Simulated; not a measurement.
## SiO2 (P4_2/mnm): Si_i (4-fold void), q = +3

How does the lattice of SiO2 (P4_2/mnm) respond to Si_i (4-fold void) at charge +3, and which states lie at the filling edge? The model is a cell of 96 host atoms with 1 Si put in.

Method: plane-wave PAW DFT, r2SCAN; relaxation and single points of a defect supercell at fixed charge in a uniform background.

### 1. The starting structure

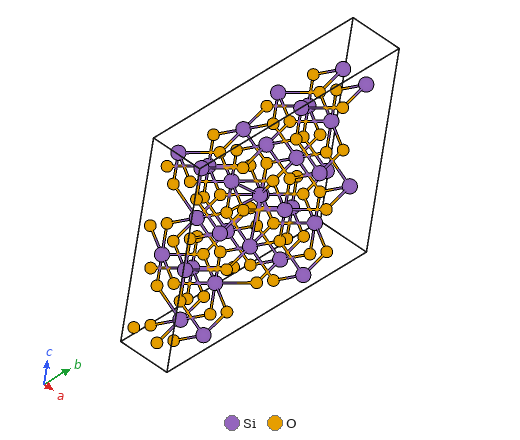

Start, viewed slightly off an axis; silicon purple, oxygen orange. Bonds to atoms that aren't drawn are left out.

The cell holds 97 atoms: 33 Si and 64 O. Its edges and angles: a = 9.926 Å, b = 9.926 Å, c = 11.836 Å, α = 53.4°, β = 53.4°, γ = 73.2°. It derives from SiO2 (space group P4_2/mnm). Nearest the centre at fractional (0.688, 0.438, 0.562): Si97 at 0.00 Å, O68 at 1.66 Å, O89 at 1.66 Å, O83 at 1.66 Å, O70 at 1.66 Å, Si62 at 2.20 Å, Si85 at 2.20 Å, Si52 at 2.20 Å. The cell carries charge +3.

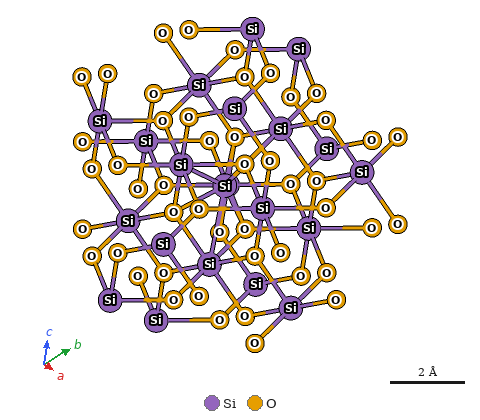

The atoms within 5 Å of the centre.

Screening for the image-charge correction: ε∞ = (3.41, 3.41, 3.58), ε0 = (11.60, 11.60, 9.01), computed on the host (DFPT, PBEsol, on the r2SCAN cell), and a cell off the functional's own equilibrium shifts the ionic part.

The cell's shortest repeat is 9.9 Å.

Spin is on, and the cell's moment is fixed at 1 μB.

### 2. Geometry, r2SCAN

Each atom starts 0.05 Å or so off its site in a random direction: a symmetric start keeps its symmetry, and would miss off-centre moves and Jahn–Teller distortions. Forces are taken at one point at (¼, ¼, ¼). The cell holds 3 electrons fewer than the neutral one, with a uniform background that keeps it neutral on the whole. The electron count is odd, so at least one spin is unpaired; this run locks the moment at 1 μB.

The input, qp3_M1.relax/input.yaml:

```yaml
crystal:
  lattice:
    - [0.0, 4.18479536, 2.66840475]
    - [4.18479536, 0.0, 2.66840475]
    - [4.18479536, 4.18479536, 0.0]
  atoms:
    - { symbol: Si, position: [0.0, 0.0, 0.0] }
    - { symbol: Si, position: [0.5, 0.5, 0.5] }
    - { symbol: Si, position: [0.25, 0.25, 0.25] }
    - { symbol: Si, position: [0.75, 0.75, 0.75] }
    - { symbol: O, position: [0.0, 0.0, 0.30610335] }
    - { symbol: O, position: [0.5, 0.5, 0.80610335] }
    - { symbol: O, position: [0.0, 0.0, 0.69389665] }
    - { symbol: O, position: [0.5, 0.5, 0.19389665] }
    - { symbol: O, position: [0.05610335, 0.44389665, 0.75] }
    - { symbol: O, position: [0.55610335, 0.94389665, 0.25] }
    - { symbol: O, position: [0.44389665, 0.05610335, 0.75] }
    - { symbol: O, position: [0.94389665, 0.55610335, 0.25] }
  supercell: [2, 2, 2]
  defects:
    - { interstitial: { symbol: Si, position: [0.6875, 0.4375, 0.5625] } }
total_charge: 3
basis:
  ecutwfc: 500
  xc_grid: 2
hamiltonian:
  xc: r2scan
  pseudopotentials: { kind: paw, paw: { folder: soft_1 } }
kpoints:
  mp_grid: { grid: [1, 1, 1], shift: [0.25, 0.25, 0.25] }
magnetization:
  spin_polarized: true
  initial_magnetization: 1
  spin_locking: { lock_magnetization: hard }
scf:
  occupations: { method: fixed }
  max_iter: 80
output:
  forces: true
  charged_corrections: { epsilon: [3.41, 3.41, 3.58], static_epsilon: [11.6, 11.6, 9.01] }
relax:
  f_tol: 0.02
  max_steps: 80
  random_displacement: { amplitude: 0.05, seed: 4223 }
checkpoint:
  write: "../qp3_M1.relax.run"
  compress: false
  write_wavefunctions: true
  write_every: 100000
```

On the command line:

```sh
dft run input.yaml --threads 8 --pin off --max-ram 22609MiB --backend cpu --events-out ev --progress --plain --runs-dir out
```

Numbers of over 12 decimals in the logs are rounded to 6 here.

Log:

```text
[... repeated set-up lines and file paths are left out, and long positions are rounded to six places ...]
Warning: This run holds its total moment fixed (magnetization.spin_locking.lock_magnetization: hard) and mixes its density by anderson or broyden (scf.mixing.algorithm, typed or taken by auto). [...]
Engine: dft, aarch64-unknown-linux-gnu
Pseudopotentials: kind: paw
Pseudopotential: Si, paw, valence charge 4, recommended cutoff 500 eV (meta_gga), soft_1/Si.paw
Pseudopotential: O, paw, valence charge 6, recommended cutoff 500 eV (meta_gga), soft_1/O.paw
Functional definition: r2SCAN
  parameter k0 = 0.174
  parameter k1 = 0.065
  parameter a1 = 4.9479
  exchange = r2scan_x(k0 = k0, k1 = k1, a1 = a1)
  correlation = r2scan_c
Crystal: 97 atoms, lattice volume = 747.688 Å³
Basis set: ecut = 500 eV, 18959 PW (Γ), exchange–correlation on 150×150×180 points (8 copies of the dense FFT grid, shifted against one another)
Bands: 354, of which v1, the nominal top of the filled ones, is band 257 counted from 1 (256 counted from 0)
Symmetry: 1 space group operations
k-points: 1
Non-local potential: Si, projectors of the file, l = 0: 2, l = 1: 2, l = 2: 1
Non-local potential: O, projectors of the file, l = 0: 2, l = 1: 2, l = 2: 1
PAW form: soft (Blöchl's): semilocal exchange-correlation on the pseudo side does not see the compensation charge
PAW frozen core: Si, regenerated for the run's functional (the file was generated under x = pbe(κ = 0.804, μ = 0.219515), c = pbe(β = 0.066725))
PAW frozen core: O, regenerated for the run's functional (the file was generated under x = pbe(κ = 0.804, μ = 0.219515), c = pbe(β = 0.066725))
PAW one-centre angular grid: Si, 302 points (default); XC on 160 Gauss nodes
PAW one-centre angular grid: O, 302 points (default); XC on 160 Gauss nodes
Initial density: superposition of atomic densities (chi_scale 0.1, normalization cell, long waves kept (reshape's long-wave potential 0.27 eV rms))
Starting moments: Σ|m| = 1 μB on 97 of 97 sites
Initial wavefunctions: pseudopotential atomic-orbital guess
Functional: x = r2scan, c = r2scan; τ floored in thin density (d = 2e-4 eV/Å³)
SCF iter   1: F=—  HF=-57632.142585 eV  |F-HF|=—  |Δ(HF+E_count)|=         —  Δρ=7.92e-2 (↑7.90e-2 ↓7.92e-2)  dr2=1.56e2  dr2_τ=4.72e0  dr2_m=1.53e-1  M=1.000 μB ∫|m|=1.017 μB  β_m=1.20  ethr=3.10e-3  ⟨swp⟩=6.0  Hψ=2684  notcnv=0  defer=188
preconditioner: auto → Resta (q_TF=auto, 2.562 Å⁻¹)  ε∞=3.2  [insulator: Δε(μ)=0.511 eV  Ē_g=20.889 eV  n_scr=200 (ndim 8)  ℏωp=30.7 eV  f_vac=0.000  ε∞_Penn≈3.2]
spin=Collinear: Resta preconditioning applied to the charge; magnetization (m = ρ↑ − ρ↓) channel mixes plain (no charge-response kernel on spin).
SCF iter   2: F=—  HF=-57608.230195 eV  |F-HF|=—  |Δ(HF+E_count)|=    2.39e1  Δρ=4.24e-2 (↑4.24e-2 ↓4.21e-2)  dr2=4.54e1  dr2_τ=4.83e-1  dr2_m=3.21e-2  M=1.000 μB ∫|m|=1.126 μB  β_m=1.20  ethr=3.10e-3  ⟨swp⟩=3.0  Hψ=1244  notcnv=0  defer=191  κ⁻¹=1.0e0(r=1)
SCF iter   3: F=—  HF=-57605.663299 eV  |F-HF|=—  |Δ(HF+E_count)|=    2.57e0  Δρ=1.99e-2 (↑1.99e-2 ↓1.97e-2)  dr2=5.33e0  dr2_τ=1.07e-1  dr2_m=1.38e-2  M=1.000 μB ∫|m|=1.145 μB  β_m=1.20  ethr=3.10e-3  ⟨swp⟩=3.0  Hψ=1152  notcnv=0  defer=190  κ⁻¹=5.5e-2(r=2)
SCF iter   4: F=—  HF=-57606.356981 eV  |F-HF|=—  |Δ(HF+E_count)|=   6.94e-1  Δρ=1.27e-2 (↑1.26e-2 ↓1.27e-2)  dr2=1.72e0  dr2_τ=4.83e-2  dr2_m=3.13e-3  M=1.000 μB ∫|m|=1.099 μB  β_m=1.20  ethr=1.04e-3  ⟨swp⟩=3.0  Hψ=734  notcnv=0  defer=191  κ⁻¹=7.9e-3(r=3)
SCF iter   5: F=—  HF=-57606.753048 eV  |F-HF|=—  |Δ(HF+E_count)|=   3.96e-1  Δρ=7.19e-3 (↑7.19e-3 ↓2.31e-3)  dr2=7.10e-1  dr2_τ=6.81e-3  dr2_m=6.53e-2  M=1.000 μB ∫|m|=1.090 μB  β_m=1.20  ethr=3.36e-4  ⟨swp⟩=3.0  Hψ=1046  notcnv=0  defer=191  κ⁻¹=1.5e-3(r=4)
SCF iter   6: F=—  HF=-57606.749707 eV  |F-HF|=—  |Δ(HF+E_count)|=   3.34e-3  Δρ=6.74e-3 (↑6.74e-3 ↓2.30e-3)  dr2=6.21e-1  dr2_τ=6.14e-3  dr2_m=5.61e-2  M=1.000 μB ∫|m|=1.090 μB  β_m=1.20  ethr=1.38e-4  ⟨swp⟩=1.0  Hψ=622  notcnv=0  defer=191  κ⁻¹=1.8e-5(r=5)
SCF iter   7: F=—  HF=-57606.732745 eV  |F-HF|=—  |Δ(HF+E_count)|=   1.70e-2  Δρ=4.29e-3 (↑4.29e-3 ↓1.69e-3)  dr2=2.71e-1  dr2_τ=2.92e-3  dr2_m=2.47e-2  M=1.000 μB ∫|m|=1.099 μB  β_m=1.20  ethr=1.21e-4  ⟨swp⟩=3.0  Hψ=978  notcnv=0  defer=191  κ⁻¹=7.4e-6(r=6)
SCF iter   8: F=—  HF=-57606.711294 eV  |F-HF|=—  |Δ(HF+E_count)|=   2.15e-2  Δρ=3.40e-3 (↑3.40e-3 ↓1.40e-3)  dr2=1.76e-1  dr2_τ=1.92e-3  dr2_m=1.65e-2  M=1.000 μB ∫|m|=1.095 μB  β_m=1.20  ethr=5.28e-5  ⟨swp⟩=3.0  Hψ=1043  notcnv=0  defer=191  κ⁻¹=7.3e-6(r=7)
SCF iter   9: F=—  HF=-57606.702646 eV  |F-HF|=—  |Δ(HF+E_count)|=   8.65e-3  Δρ=3.36e-3 (↑3.36e-3 ↓5.92e-4)  dr2=1.36e-1  dr2_τ=1.69e-3  dr2_m=2.10e-2  M=1.000 μB ∫|m|=1.096 μB  β_m=1.20  ethr=3.43e-5  ⟨swp⟩=4.0  Hψ=1048  notcnv=0  defer=191  κ⁻¹=7.2e-6(r=8)
SCF iter  10: F=—  HF=-57606.708703 eV  |F-HF|=—  |Δ(HF+E_count)|=   6.06e-3  Δρ=3.38e-3 (↑3.38e-3 ↓4.48e-4)  dr2=1.42e-1  dr2_τ=1.63e-3  dr2_m=2.01e-2  M=1.000 μB ∫|m|=1.097 μB  β_m=1.20  ethr=2.65e-5  ⟨swp⟩=3.0  Hψ=787  notcnv=0  defer=191  κ⁻¹=1.4e-5(r=8)
SCF iter  11: F=—  HF=-57606.705382 eV  |F-HF|=—  |Δ(HF+E_count)|=   3.32e-3  Δρ=3.62e-3 (↑3.62e-3 ↓3.45e-4)  dr2=1.60e-1  dr2_τ=1.78e-3  dr2_m=2.33e-2  M=1.000 μB ∫|m|=1.099 μB  β_m=1.20  ethr=2.65e-5  ⟨swp⟩=3.0  Hψ=633  notcnv=0  defer=191  κ⁻¹=7.0e-5(r=8)
SCF iter  12: F=—  HF=-57606.702049 eV  |F-HF|=—  |Δ(HF+E_count)|=   3.33e-3  Δρ=4.14e-3 (↑4.14e-3 ↓2.91e-4)  dr2=2.11e-1  dr2_τ=2.27e-3  dr2_m=3.01e-2  M=1.000 μB ∫|m|=1.110 μB  β_m=1.20  ethr=2.65e-5  ⟨swp⟩=3.5  Hψ=916  notcnv=0  defer=191  κ⁻¹=2.9e-5(r=8)
SCF iter  13: F=—  HF=-57606.701058 eV  |F-HF|=—  |Δ(HF+E_count)|=   9.91e-4  Δρ=4.63e-3 (↑4.63e-3 ↓2.95e-4)  dr2=2.62e-1  dr2_τ=2.81e-3  dr2_m=3.78e-2  M=1.000 μB ∫|m|=1.121 μB  β_m=1.20  ethr=2.65e-5  ⟨swp⟩=3.0  Hψ=722  notcnv=0  defer=191  κ⁻¹=1.9e-4(r=8)
SCF iter  14: F=—  HF=-57606.704809 eV  |F-HF|=—  |Δ(HF+E_count)|=   3.75e-3  Δρ=3.70e-3 (↑3.70e-3 ↓2.73e-4)  dr2=1.68e-1  dr2_τ=1.77e-3  dr2_m=2.40e-2  M=1.000 μB ∫|m|=1.100 μB  β_m=1.20  ethr=2.65e-5  ⟨swp⟩=3.5  Hψ=1045  notcnv=0  defer=191  κ⁻¹=1.2e-4(r=8)
SCF iter  15: F=—  HF=-57606.736212 eV  |F-HF|=—  |Δ(HF+E_count)|=   3.14e-2  Δρ=1.77e-3 (↑1.77e-3 ↓2.02e-4)  dr2=3.94e-2  dr2_τ=3.81e-4  dr2_m=5.36e-3  M=1.000 μB ∫|m|=1.101 μB  β_m=1.20  ethr=2.65e-5  ⟨swp⟩=5.5  Hψ=1712  notcnv=0  defer=191  κ⁻¹=1.2e-4(r=8)
SCF iter  16: F=—  HF=-57606.737944 eV  |F-HF|=—  |Δ(HF+E_count)|=   1.73e-3  Δρ=1.68e-3 (↑1.68e-3 ↓1.99e-4)  dr2=3.45e-2  dr2_τ=3.35e-4  dr2_m=4.78e-3  M=1.000 μB ∫|m|=1.102 μB  β_m=1.20  ethr=7.68e-6  ⟨swp⟩=3.0  Hψ=913  notcnv=0  defer=191  κ⁻¹=8.5e-5(r=8)
[...]
relax step  15: F+E_penalty+E_count = -57619.89120198 eV  Δ(F+E_penalty+E_count) = -3.810e-3 eV  max|allowed force component| = 7.111e-2 eV/Å  Δτ_max = 0.0075 Å  (6 SCF iters, dr2 threshold 1.16e-6 eV, accepted)
SCF iter   1: F=—  HF=-57619.890684 eV  |F-HF|=—  |Δ(HF+E_count)|=         —  Δρ=6.55e-5 (↑6.55e-5 ↓6.17e-5)  dr2=7.70e-5  dr2_τ=1.39e-4  dr2_m=1.99e-6  M=1.000 μB ∫|m|=1.088 μB  β_m=1.20  ethr=2.25e-7  ⟨swp⟩=4.5  Hψ=1384  notcnv=0  defer=191
SCF iter   2: F=—  HF=-57619.891427 eV  |F-HF|=—  |Δ(HF+E_count)|=   7.43e-4  Δρ=4.62e-5 (↑4.60e-5 ↓4.62e-5)  dr2=4.35e-5  dr2_τ=3.66e-7  dr2_m=2.13e-8  M=1.000 μB ∫|m|=1.088 μB  β_m=1.20  ethr=1.50e-8  ⟨swp⟩=2.0  Hψ=1237  notcnv=0  defer=184  κ⁻¹=1.0e0(r=1)
SCF iter   3: F=—  HF=-57619.891420 eV  |F-HF|=—  |Δ(HF+E_count)|=   7.18e-6  Δρ=2.29e-5 (↑2.29e-5 ↓2.26e-5)  dr2=1.01e-5  dr2_τ=1.32e-7  dr2_m=2.09e-8  M=1.000 μB ∫|m|=1.088 μB  β_m=1.20  ethr=8.48e-9  ⟨swp⟩=3.0  Hψ=1036  notcnv=0  defer=184  κ⁻¹=8.2e-2(r=2)
SCF iter   4: F=—  HF=-57619.891420 eV  |F-HF|=—  |Δ(HF+E_count)|=   4.11e-7  Δρ=7.92e-6 (↑7.92e-6 ↓7.90e-6)  dr2=8.37e-7  dr2_τ=1.89e-8  dr2_m=1.83e-9  M=1.000 μB ∫|m|=1.088 μB  β_m=1.20  ethr=1.97e-9  ⟨swp⟩=2.0  Hψ=1036  notcnv=0  defer=184  κ⁻¹=1.7e-3(r=3)
SCF iter   5: F=—  HF=-57619.891420 eV  |F-HF|=—  |Δ(HF+E_count)|=   2.02e-7  Δρ=4.05e-6 (↑4.02e-6 ↓4.05e-6)  dr2=2.18e-7  dr2_τ=5.68e-9  dr2_m=1.49e-9  M=1.000 μB ∫|m|=1.088 μB  β_m=1.20  ethr=1.63e-10  ⟨swp⟩=3.0  Hψ=1081  notcnv=0  defer=184  κ⁻¹=6.6e-4(r=4)
SCF iter   6: F=-57619.891421 eV  HF=-57619.891421 eV  |F-HF|=3.87e-9  |Δ(HF+E_count)|=   6.15e-8  Δρ=1.35e-6 (↑1.35e-6 ↓1.35e-6)  dr2=2.87e-8  dr2_τ=6.97e-10  dr2_m=3.12e-10  M=1.000 μB ∫|m|=1.088 μB  ethr=1.95e-11  ⟨swp⟩=3.5  Hψ=1742  notcnv=0
SCF 16 converged in 6 iterations: F = -57619.891421 eV  dr2 = 2.87e-8
relax step  16: F+E_penalty+E_count = -57619.89142051 eV  Δ(F+E_penalty+E_count) = -2.185e-4 eV  max|allowed force component| = 4.792e-3 eV/Å  Δτ_max = 0.0019 Å  (6 SCF iters, accepted)
NSCF: frozen V_eff on 1 k-points
the band table was solved once a step of the walk had ended and its energy, with any forces and stress, was formed, with the checks that follow a solve (3594 applications of the Hamiltonian). They found nothing against the state; [...]
iter 1 solved again at ethr=5.62e-12 eV; its pass at ethr=3.10e-3 eV (dr2=2.88e-8 eV) is discarded
SCF iter   1: F=—  HF=-57619.891421 eV  |F-HF|=—  |Δ(HF+E_count)|=         —  Δρ=1.35e-6 (↑1.35e-6 ↓1.35e-6)  dr2=2.88e-8  dr2_τ=6.97e-10  dr2_m=3.12e-10  M=1.000 μB ∫|m|=1.088 μB  β_m=1.20  ethr=5.62e-12  ⟨swp⟩=1.0  Hψ=1972  notcnv=0
SCF iter   2: F=-57619.891421 eV  HF=-57619.891421 eV  |F-HF|=4.55e-9  |Δ(HF+E_count)|=   3.39e-9  Δρ=9.39e-7 (↑9.36e-7 ↓9.39e-7)  dr2=1.41e-8  dr2_τ=3.36e-10  dr2_m=9.08e-12  M=1.000 μB ∫|m|=1.088 μB  ethr=5.61e-12  ⟨swp⟩=2.5  Hψ=1230  notcnv=0
SCF 17 converged in 2 iterations: F = -57619.891421 eV  dr2 = 1.41e-8
NSCF: frozen V_eff on 1 k-points
the band table was solved once a step of the walk had ended and its energy, with any forces and stress, was formed, with the checks that follow a solve (2262 applications of the Hamiltonian). They found nothing against the state; [...]
SCF converged after 2 iterations
Stability not checked: this state was not tested for a lower state beside it, because the mixer in use, unlike msr1, does not test its closes by its own steps (another_mixer; see scf.mixing.algorithm and scf.lower_state_search)
Magnetization: 1.0000 μB (257.0000 up, 256.0000 down)
Absolute magnetization: 1.0910 μB (∫|ρ↑−ρ↓|, with the PAW one-centre terms)
Spin contamination: 0.0024 ħ² per cell (⟨S²⟩ above its minimum at these occupations)
Per-site moments (μB) at R_I (Å): [(-1.8496967639261365e-5, 0.719878), (0.000502597, 0.705434), (-8.136967811954101e-6, 0.707562), [... 94 left out ...]
Free energy (F): -57619.891421 eV
Harris-Foulkes:  -57619.891421 eV  (|F-HF|=4.55e-9)
Internal energy: -57619.891421 eV  (E = F + TS)
E sigma→0 (E₀):  -57619.891421 eV
Fermi energy:    11.831317 (↑ 11.831317, ↓ 10.211319) eV
--- Per-component energies (eV) ---
  E_band       = 739.461949
  E_kinetic    = 12728.297605
  E_local      = -19363.724586  (includes V_loc(G=0)·N_el)
  E_nonlocal   = 3946.003091
  E_hartree    = 7168.643240
  E_xc         = -6386.854152
  E_vxc        = -8380.721161  (∫ρ·V_xc dr)
  E_paw        = -27718.075445  (= ΣΔE_a)
  E_vpaw       = -3025.019035  (= ΣTr[D̂ρ^β])
  E_aug_tail   = 0.019705  (compensation charges beyond the density's cutoff)
  E_vtau       = 497.319082  (kinetic-family band-sum trace: ∫τ·v_τ [+ j·A + Jᵃ·Aᵃ] dr)
  E_ewald      = -27989.634354
  E_core_change = -4.566524  (= ΣΔE_core)
  E_smearing   = -0.000000  (= −TS)
  E_closure    = -0.000000  (closes the sum)
  E_deformation_potential = 58.624119  (in the stress; not in F)
  Σ components = -57619.891421   (vs F -57619.891421, Δ=0.00e0)
--- Forces (eV/Å), atoms counted from 1 ---
  atom   1  Si    -0.00040816     0.00143338     0.00321260
  atom   2  Si    -0.00262812     0.00009519     0.00270622
  [... 49 atoms left out ...]
  atom  52  Si     0.00406066     0.00013871    -0.00048584
  [... 9 atoms left out ...]
  atom  62  Si     0.00029308    -0.00011964    -0.00032974
  [... 5 atoms left out ...]
  atom  68  O     -0.00006798    -0.00060201     0.00130698
  atom  69  O     -0.00146695    -0.00082175     0.00085343
  atom  70  O      0.00187415    -0.00007305     0.00067489
  [... 12 atoms left out ...]
  atom  83  O     -0.00166278     0.00398724     0.00006891
  [... 1 atom left out ...]
  atom  85  Si     0.00120709    -0.00010994    -0.00315932
  [... 1 atom left out ...]
  atom  87  Si     0.00280142     0.00106864     0.00078857
  [... 1 atom left out ...]
  atom  89  O     -0.00074109    -0.00111997    -0.00040136
  [... 7 atoms left out ...]
  atom  97  Si    -0.00408562     0.00049391    -0.00201712
  max |Σ_I F_I| component: 3.08e-3 eV/Å
--- Charged-cell corrections in eV (Makov–Payne, q = +3.000 e, ε = [11.600, 11.600, 9.010]) ---
  F (periodic)     = -57619.891421  (uncorrected; the corrections below are reported, never added to it)
  E_corr1          = +1.933928  (monopole, q²α_M/2ε̄L, of the cell on which ε is isotropic)
  F Makov-Payne    = -57617.957493  (F + E_corr1; no measured alignment; for a localised charge, not one spread in a band: unchecked)
  no potential alignment in this run, which stands beside a crystal: run the host's input off dft write-host-input, and read the two finished runs by dft place-levels (neither reads a slab, a wire or a sheet, whose cell leaves a vacuum)
--- Band table (eV) ---
  k-point 0 ↑: bands = ["-13.4535", "-12.9422", "-12.5796", "-12.4401", [... 346 left out ...] "24.1585", "24.1795", "24.2327", "24.2688"]
  k-point 0 ↓: bands = ["-13.4113", "-12.9137", "-12.5467", "-12.4208", [... 346 left out ...] "24.1866", "24.2070", "24.2475", "24.2796"]
--- Relaxed structure (16 steps of the walk, 15 accepted, 0 SCFs on fresh bases) ---
  F+E_penalty+E_count = -57619.89142051 eV   max|allowed force component| = 4.792e-3 eV/Å
  atoms:
    - { symbol: Si, position: [-0.000567, 0.001508, 0.000184] }
    - { symbol: Si, position: [0.259151, 0.246365, 0.250532] }
    [... 49 atoms left out ...]
    - { symbol: Si, position: [0.925293, 0.323062, 0.293258] }
    [... 9 atoms left out ...]
    - { symbol: Si, position: [0.745648, 0.237294, 0.769836] }
    [... 5 atoms left out ...]
    - { symbol: O, position: [0.734082, 0.236545, 0.620877] }
    - { symbol: O, position: [0.525128, 0.220303, 0.881774] }
    - { symbol: O, position: [0.779897, 0.468371, 0.607399] }
    [... 12 atoms left out ...]
    - { symbol: O, position: [0.709374, 0.539014, 0.380946] }
    [... 1 atom left out ...]
    - { symbol: Si, position: [0.486241, 0.504988, 0.503610] }
    [... 1 atom left out ...]
    - { symbol: Si, position: [0.612075, 0.636288, 0.626815] }
    [... 1 atom left out ...]
    - { symbol: O, position: [0.495884, 0.502286, 0.654348] }
    [... 7 atoms left out ...]
    - { symbol: Si, position: [0.820100, 0.428281, 0.460890] }
```

Elapsed: 7.5 min, on 8 threads of Arm Neoverse V2, shared host; peak memory 4.3 GiB; 57 min of CPU time.

[end of part 1 of 2]

[Logs are printed without paths, hosts, clocks, repeated set-up lines and the standing remarks that a program may print on its own settings, such as how far it seeks lower states.]

[Hosts, paths, dates, database ids (printed as entryN), source tags and the programs' standing remarks are cut or masked in the printed files.]

[A defect's name tells the site on which it was built; relaxed atoms can leave that site.]

[For some hosts the program warned that the k-mesh of the response run may be too coarse for force constants and the static dielectric constant; such warnings are not shown here.]
